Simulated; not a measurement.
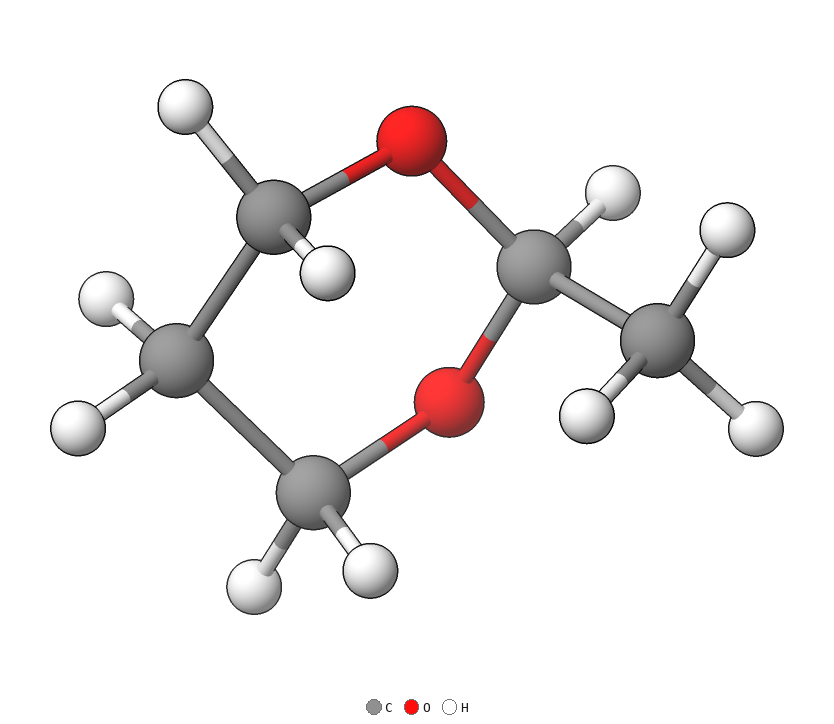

The picture shows the input geometry.

The calculation was set up as follows.

```yaml
crystal:
  periodic: [false, false, false]
  atoms:
    - {symbol: C, position_ang: [1.331262, -0.308489, 1.419652]}
    - {symbol: C, position_ang: [0.685238, -1.055811, 0.265050]}
    - {symbol: O, position_ang: [0.993479, -0.491578, -0.984652]}
    - {symbol: C, position_ang: [0.333927, 0.732983, -1.236562]}
    - {symbol: C, position_ang: [-1.165512, 0.564821, -1.089888]}
    - {symbol: C, position_ang: [-1.450587, -0.047692, 0.267194]}
    - {symbol: O, position_ang: [-0.698011, -1.231555, 0.440729]}
    - {symbol: H, position_ang: [0.968992, 0.714960, 1.521167]}
    - {symbol: H, position_ang: [1.123906, -0.836441, 2.351719]}
    - {symbol: H, position_ang: [2.411047, -0.273246, 1.267010]}
    - {symbol: H, position_ang: [1.090082, -2.069157, 0.219402]}
    - {symbol: H, position_ang: [0.697684, 1.518696, -0.558423]}
    - {symbol: H, position_ang: [0.612806, 1.020497, -2.251503]}
    - {symbol: H, position_ang: [-1.672884, 1.528607, -1.191637]}
    - {symbol: H, position_ang: [-1.534594, -0.102093, -1.874109]}
    - {symbol: H, position_ang: [-2.496908, -0.339923, 0.368957]}
    - {symbol: H, position_ang: [-1.229925, 0.675430, 1.065905]}
basis:
  gaussian: {orbitals: "6-31G*"}
hamiltonian: {xc: {name: BLYP}}
md: {timestep: 1 fs, n_steps: 30, ensemble: nvt_langevin, temperature: 300, initial_velocities: maxwell_boltzmann, friction: 0.01, seed: 721}
```

It was started with:

```sh
dft run in.yaml --threads 2 --pin off --events-out ev --progress --plain --max-ram 32768MiB --backend cpu
```

Result (its end):

```
mean field -9437.42432065 eV, -346.8189468678 hartree, gradient 1.3e-5 eV, S^2 0.000000; 0 other end points of the search recorded, 0 dependent functions left out
the calculation of the forces begins
reference -9437.42461056 eV, -346.8189575220 hartree; 28, 28 occupied and 97, 97 virtual orbitals, 1545 factors
1545 factors; their error is unknown
mean field -9437.42432065 eV, -346.8189468678 hartree, gradient 1.3e-5 eV, S^2 0.000000; 1 other end points of the search recorded, 0 dependent functions left out
the calculation of the forces begins
reference -9437.42461056 eV, -346.8189575220 hartree; 28, 28 occupied and 97, 97 virtual orbitals, 1545 factors
md step    30: t =    30.00 fs  T =   275.1 K  F+E_penalty+E_count = -9437.42432065 eV  E_kin = 0.604512 eV  (50 SCF iters)
Total energy: -9437.42461056 eV, -346.8189575220 hartree
Atom 0 at     1.283222    -0.140264     1.516825 Å, force    -0.837993    -1.277569    -0.304046 eV/Å
Atom 1 at     0.675744    -0.995302     0.336907 Å, force     0.979816    -0.212478     0.799927 eV/Å
Atom 2 at     1.083805    -0.515979    -0.951547 Å, force    -1.197717     0.249337     0.257494 eV/Å
Atom 3 at     0.335641     0.678208    -1.293730 Å, force    -0.270411     0.054470    -0.311448 eV/Å
Atom 4 at    -1.198919     0.504797    -1.136567 Å, force     0.901486    -1.251233     1.127995 eV/Å
Atom 5 at    -1.479542    -0.036798     0.338176 Å, force    -0.544483     0.655156    -1.889593 eV/Å
Atom 6 at    -0.738068    -1.218968     0.535858 Å, force     0.933237    -0.536151    -0.238475 eV/Å
Atom 7 at     0.912253     0.872345     1.590117 Å, force    -0.313413     0.588288    -0.085919 eV/Å
Atom 8 at     0.976878    -0.678895     2.450580 Å, force     0.676948     0.342471    -0.314020 eV/Å
Atom 9 at     2.349868    -0.088713     1.316833 Å, force     0.543367    -0.117016     0.449433 eV/Å
Atom 10 at     1.166662    -1.985859     0.347809 Å, force    -0.404816    -0.042540     0.319973 eV/Å
Atom 11 at     0.623322     1.499633    -0.652018 Å, force     0.572828     0.748078     0.378397 eV/Å
Atom 12 at     0.656730     0.878564    -2.320253 Å, force    -0.171468     0.286051    -0.234473 eV/Å
Atom 13 at    -1.786067     1.362813    -1.428404 Å, force    -0.198687     0.774644     0.027178 eV/Å
Atom 14 at    -1.439568    -0.308304    -1.788171 Å, force    -0.649540    -0.845302    -0.792525 eV/Å
Atom 15 at    -2.533535    -0.306847     0.465728 Å, force    -0.192471    -0.010487     0.024378 eV/Å
Atom 16 at    -1.228450     0.741642     1.042172 Å, force     0.173317     0.594281     0.785725 eV/Å
Dipole moment:    -0.109099     0.356272     0.060376 e Å
```

The run converged.

The calculation behind this (17 atoms in its input) took 86 s of wall time on 2 threads of AMD EPYC 7R13. The host was shared, so the time is rough. The program was a development build.
